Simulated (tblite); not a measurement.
# Geometry relaxation of PH₄ (charge +1)

The run: geometry relaxation of PH₄, charge +1. Method and program: GFN2-xTB geometry optimisation, gas phase (tblite 0.8.0).

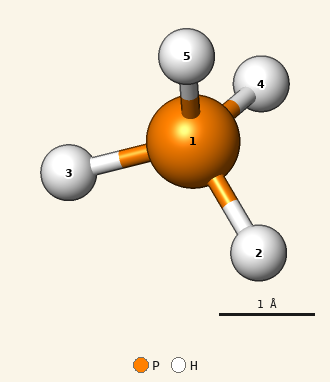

Fig. 1: The starting structure (ball-and-stick view, seen at a tilt; atoms are numbered from 1 in the order of the input).

### The input
```
{"job": {"kind": "relax", "xc": "GFN2-xTB", "basis": "xTB"}, "charge": 1, "multiplicity": 1}
P      0.008100    -0.003100    -0.002600
H     -0.761600    -0.883400    -0.805900
H      0.354100    -0.636000     1.214800
H     -0.765100     1.162000     0.261900
H      1.173100     0.363300    -0.685400
```

The first line tells a small driver script what to run in tblite; the rest is the geometry in Å.

Hardware: 1 CPU thread, shared host.

Launched with:
```bash
OMP_NUM_THREADS=1 python <driver script> task.json out
```

### What the program printed
```
step      E/eV     max force
  0    -110.91369    0.837
  1    -110.94011    0.596
  2    -110.97165    0.335
  3    -110.97329    0.093
  4    -110.97346    0.029
  5    -110.97350    0.027
  6    -110.97359    0.040
  7    -110.97366    0.032
  8    -110.97369    0.013
  9    -110.97370    0.003
```

### Trajectory as extended XYZ (Å, eV, eV/Å), 10 frames, from step=0 to step=9
```
5
Properties=species:S:1:pos:R:3:forces:R:3 step=0 energy=-110.91369
P     0.0081   -0.0031   -0.0026   -0.3630   0.0460   0.0940
H    -0.7616   -0.8834   -0.8059    0.4410   0.4490   0.4400
H     0.3541   -0.6360    1.2148   -0.1870   0.3120  -0.6100
H    -0.7651    1.1620    0.2619    0.4680  -0.6820  -0.1280
H     1.1731    0.3633   -0.6854   -0.3590  -0.1260   0.2040
5
Properties=species:S:1:pos:R:3:forces:R:3 step=1 energy=-110.94011
P     0.0029   -0.0024   -0.0013   -0.1350   0.0300   0.0270
H    -0.7553   -0.8770   -0.7996    0.3220   0.3320   0.3350
H     0.3514   -0.6316    1.2061   -0.1630   0.2460  -0.4760
H    -0.7584    1.1523    0.2600    0.3280  -0.4910  -0.0820
H     1.1680    0.3615   -0.6825   -0.3520  -0.1170   0.1960
5
Properties=species:S:1:pos:R:3:forces:R:3 step=2 energy=-110.97165
P    -0.0056   -0.0006    0.0005    0.3190  -0.0330  -0.0960
H    -0.7363   -0.8575   -0.7799   -0.0590  -0.0750  -0.0400
H     0.3419   -0.6172    1.1782   -0.0360  -0.0080   0.0230
H    -0.7391    1.1233    0.2551   -0.1110   0.1480   0.0620
H     1.1476    0.3548   -0.6711   -0.1140  -0.0310   0.0520
5
Properties=species:S:1:pos:R:3:forces:R:3 step=3 energy=-110.97329
P    -0.0012   -0.0012   -0.0008    0.0860   0.0040  -0.0350
H    -0.7385   -0.8599   -0.7819    0.0070  -0.0110   0.0160
H     0.3422   -0.6184    1.1806   -0.0370   0.0130  -0.0230
H    -0.7419    1.1273    0.2563   -0.0100   0.0090   0.0270
H     1.1479    0.3549   -0.6714   -0.0450  -0.0150   0.0150
5
Properties=species:S:1:pos:R:3:forces:R:3 step=4 energy=-110.97346
P     0.0003   -0.0011   -0.0014    0.0100   0.0100  -0.0120
H    -0.7381   -0.8598   -0.7814    0.0100  -0.0100   0.0130
H     0.3415   -0.6179    1.1799   -0.0270   0.0050  -0.0090
H    -0.7419    1.1272    0.2567    0.0020  -0.0050   0.0210
H     1.1468    0.3546   -0.6709    0.0060   0.0000  -0.0130
5
Properties=species:S:1:pos:R:3:forces:R:3 step=5 energy=-110.97350
P     0.0008   -0.0009   -0.0017   -0.0070   0.0090  -0.0060
H    -0.7378   -0.8599   -0.7810    0.0080  -0.0110   0.0100
H     0.3408   -0.6177    1.1795   -0.0230   0.0020  -0.0030
H    -0.7418    1.1270    0.2571    0.0030  -0.0040   0.0190
H     1.1466    0.3545   -0.6710    0.0180   0.0040  -0.0200
5
Properties=species:S:1:pos:R:3:forces:R:3 step=6 energy=-110.97359
P     0.0015   -0.0004   -0.0025   -0.0260   0.0060   0.0040
H    -0.7371   -0.8605   -0.7801    0.0050  -0.0100   0.0030
H     0.3389   -0.6173    1.1787   -0.0130  -0.0020   0.0050
H    -0.7416    1.1266    0.2585    0.0040  -0.0020   0.0120
H     1.1468    0.3544   -0.6718    0.0300   0.0080  -0.0250
5
Properties=species:S:1:pos:R:3:forces:R:3 step=7 energy=-110.97366
P     0.0021    0.0004   -0.0034   -0.0270   0.0010   0.0080
H    -0.7363   -0.8615   -0.7791    0.0020  -0.0060  -0.0020
H     0.3368   -0.6170    1.1782   -0.0030  -0.0030   0.0080
H    -0.7415    1.1264    0.2602    0.0030   0.0010   0.0050
H     1.1476    0.3545   -0.6731    0.0240   0.0080  -0.0190
5
Properties=species:S:1:pos:R:3:forces:R:3 step=8 energy=-110.97369
P     0.0021    0.0008   -0.0037   -0.0120  -0.0010   0.0050
H    -0.7359   -0.8622   -0.7787    0.0020  -0.0020  -0.0030
H     0.3356   -0.6169    1.1782    0.0010  -0.0020   0.0050
H    -0.7415    1.1265    0.2613    0.0030   0.0020   0.0000
H     1.1484    0.3547   -0.6742    0.0070   0.0030  -0.0070
5
Properties=species:S:1:pos:R:3:forces:R:3 step=9 energy=-110.97370
P     0.0019    0.0008   -0.0037   -0.0020  -0.0010   0.0020
H    -0.7359   -0.8623   -0.7788    0.0020  -0.0010  -0.0020
H     0.3355   -0.6170    1.1783    0.0000   0.0000   0.0020
H    -0.7415    1.1266    0.2614    0.0020   0.0010   0.0000
H     1.1487    0.3548   -0.6744   -0.0020   0.0010  -0.0020
```

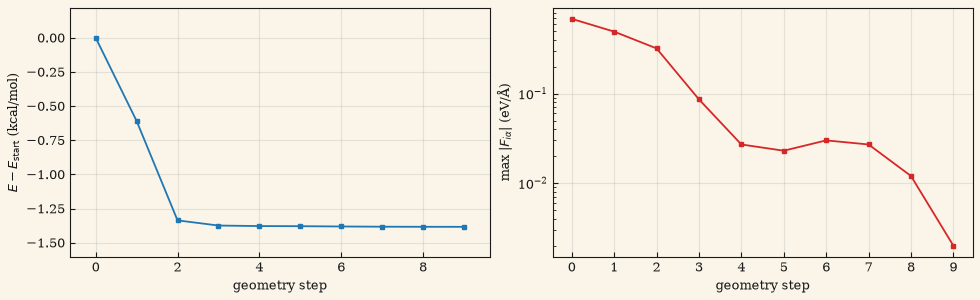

Fig. 2: Progress of the relaxation, step by step (steps are counted from 0).

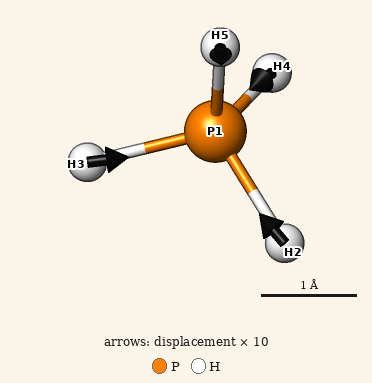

Fig. 3: The starting structure with the displacements as black arrows, magnified 10 times (ball-and-stick view, seen at a tilt). The two geometries are laid on each other by the best rigid fit. The atom that moves furthest after the best rigid fit is H3 (0.045 Å). By element the largest moves are H 0.045 Å, P 0.007 Å. Distances before and after: P1–H2 1.419 → 1.375 Å, P1–H5 1.399 → 1.375 Å. The energy falls by 1.38 kcal/mol in 9 geometry steps. Largest force component: 0.68 eV/Å at the start, 0.002 eV/Å at the end. (Atoms are counted from 1 in the order of the input.)

### Results in brief

- outcome: converged
- total energy: −110.9737 eV
- peak memory: 0.18 GiB

Time and hardware: the GFN2-xTB geometry optimisation behind this (5 atoms in its input) took 0.02 s of wall time on one thread of Arm Neoverse V1. The machine was shared, so the time is rough.
